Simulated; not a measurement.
# Electronic density of states of glassy 83P₂O₅-8BaO-8K₂O (mol %)

Glassy 83P₂O₅-8BaO-8K₂O (mol %). The cell has 75 atoms. It was melted and quenched with a classical force field, then relaxed with the functional used here. Computed with PBE (a plane-wave cutoff of 420 eV and the Γ point alone). The curves show what each element contributes.

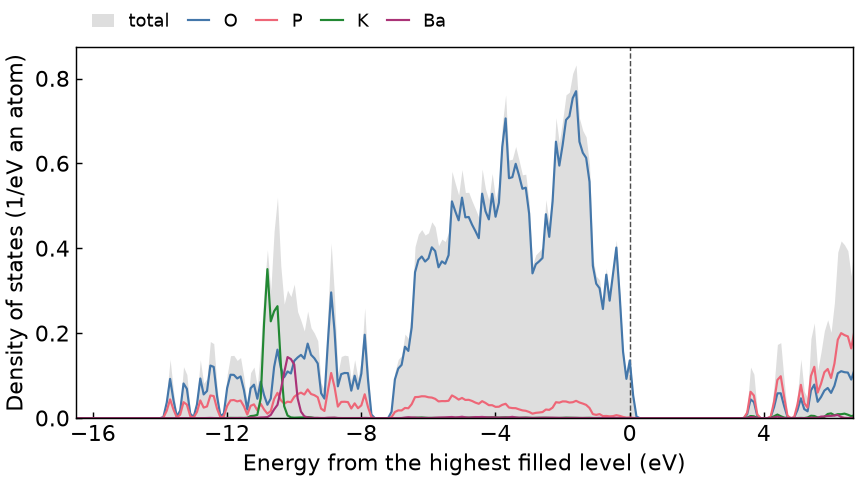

The gap between the highest filled and the lowest empty level is 3.6 eV. Only the Γ point was run; other k-points may narrow this a little. The uppermost 1.5 eV of filled states are almost all O p. The coloured curves come from projections on atomic orbitals, which miss part of the empty states. The lone peak at 3.6 eV is a single level: the Γ point catches only the bottom of that band, and more k-points would fill the empty stretch above it. PBE as a rule gives too small a gap. This cell is one sample of the disorder; single levels at the edges of the gap, and with them its width, differ from sample to sample.

Measured cost: 7.6 s on 4 threads of Intel Xeon Platinum 8488C (Sapphire Rapids), shared host (SCF and DOS, PBE, K2BaP20O52, 75 atoms, k-mesh 1×1×1, cutoff 420 eV).
